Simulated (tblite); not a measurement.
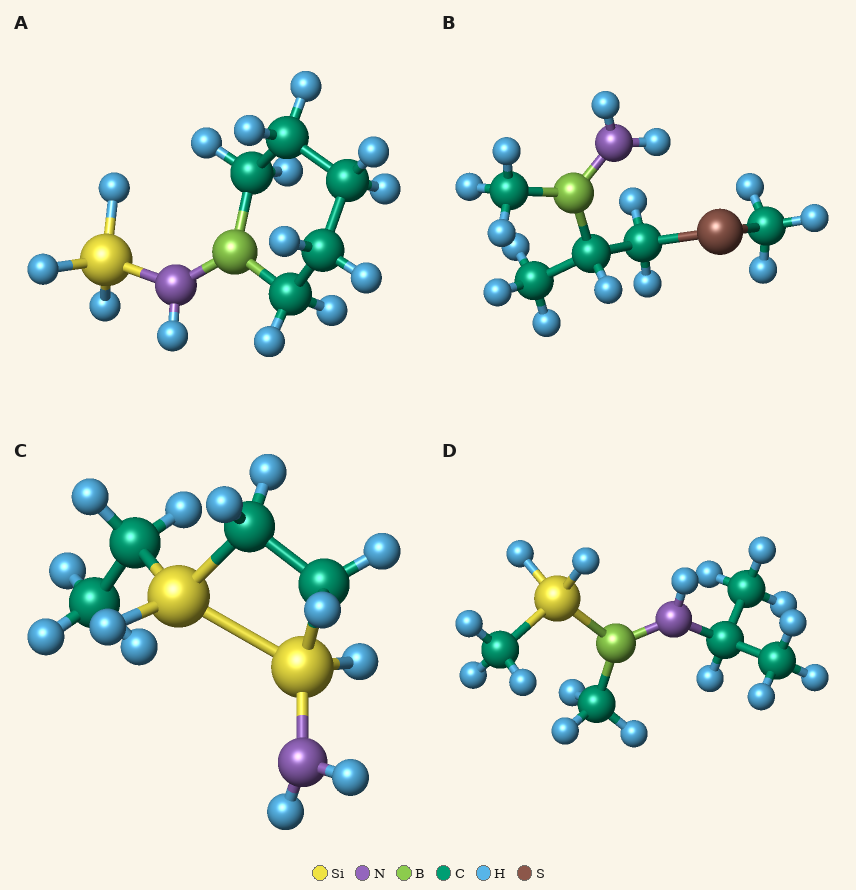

The picture comes from a calculation with tblite.

```xyz
22
charge 0, multiplicity 1
Si    3.2745    0.1368    1.0907
N     1.9169   -0.6296    0.3144
B     0.5344   -0.3974    0.2863
C    -0.4285   -1.3754   -0.5206
C    -1.6088   -0.6352   -1.1610
C    -2.3011    0.2794   -0.1547
C    -1.3578    1.3720    0.3400
C    -0.1562    0.7830    1.0905
H     3.9445   -0.8882    1.8994
H     4.1765    0.6150    0.0365
H     2.8192    1.2388    1.9292
H     2.2091   -1.4307   -0.2319
H    -0.8333   -2.1099    0.1842
H     0.0915   -1.9523   -1.2911
H    -1.2449   -0.0315   -1.9966
H    -2.3302   -1.3525   -1.5627
H    -3.1776    0.7377   -0.6209
H    -2.6468   -0.3124    0.6963
H    -1.9066    2.0597    0.9896
H    -0.9991    1.9453   -0.5183
H    -0.5180    0.3769    2.0412
H     0.5319    1.5900    1.3466
```

Which panel shows the molecule in this file?

Answer. A. The file holds C5H14BNSi, `[SiH3]NB1CCCCC1`.

Time and hardware: 4 timed runs behind this (inputs of 20 to 24 atoms) took 1.4 to 2.7 s of wall time each, on one thread of various AMD EPYC, Arm Neoverse and Intel Xeon processors. The hosts were shared with other jobs.
